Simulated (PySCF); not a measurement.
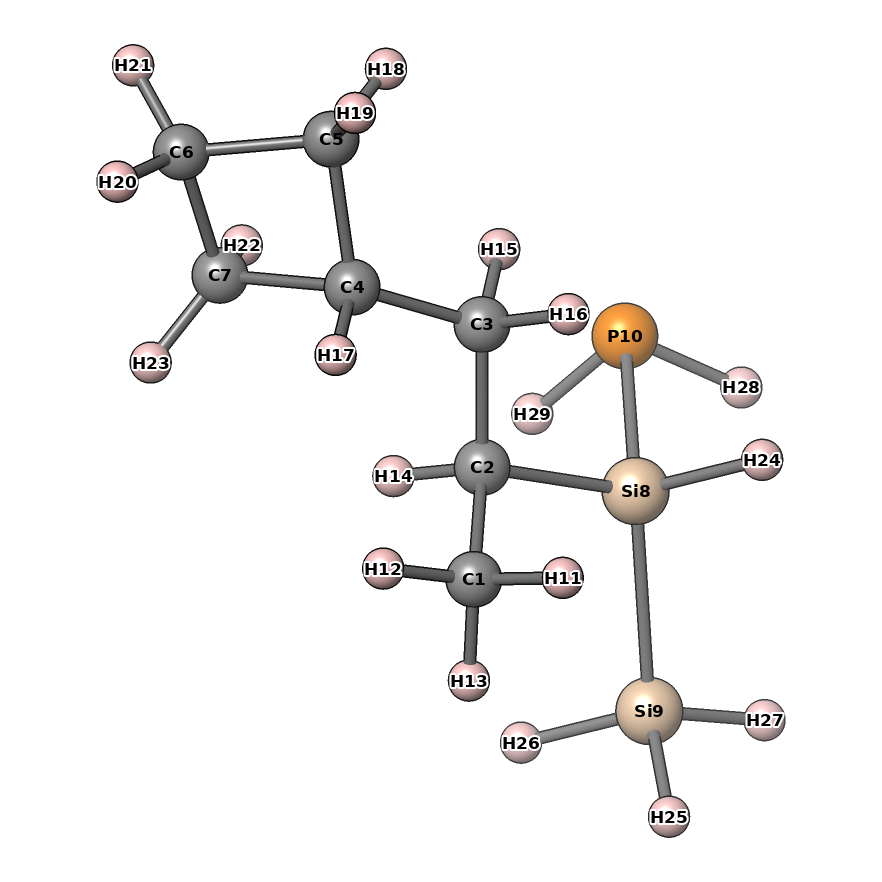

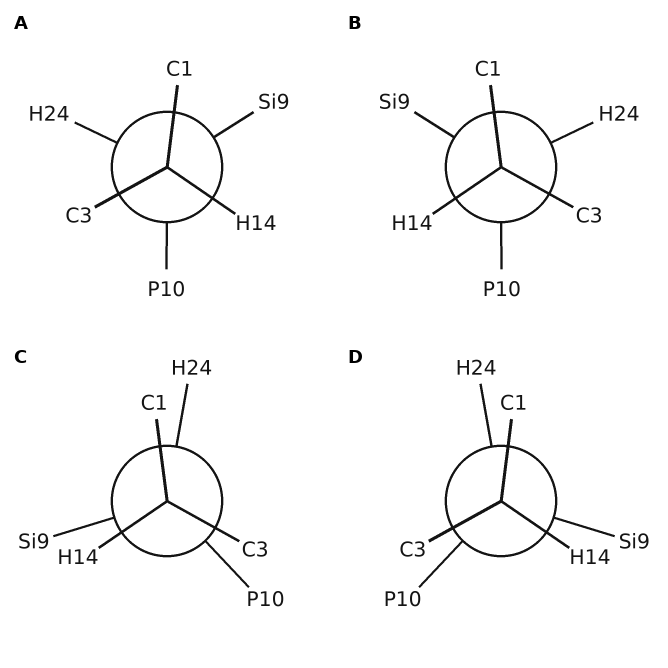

Distant atoms are faded towards the background colour. Bonds that would overlap in a projection are set slightly apart. The geometry was computed by an optimisation with PBE0-D3(BJ)/def2-SVP. No frequency run is at hand to confirm it as a minimum.

Which Newman projection shows the view along C2–Si8, with C2 in front?

A. The torsion angle C1–C2–Si8–P10 is 173°, antiperiplanar (anti).

The PBE0-D3(BJ)/def2-SVP geometry optimisation behind this (29 atoms in its input) needed 9.9 min on one thread (processor not recorded).
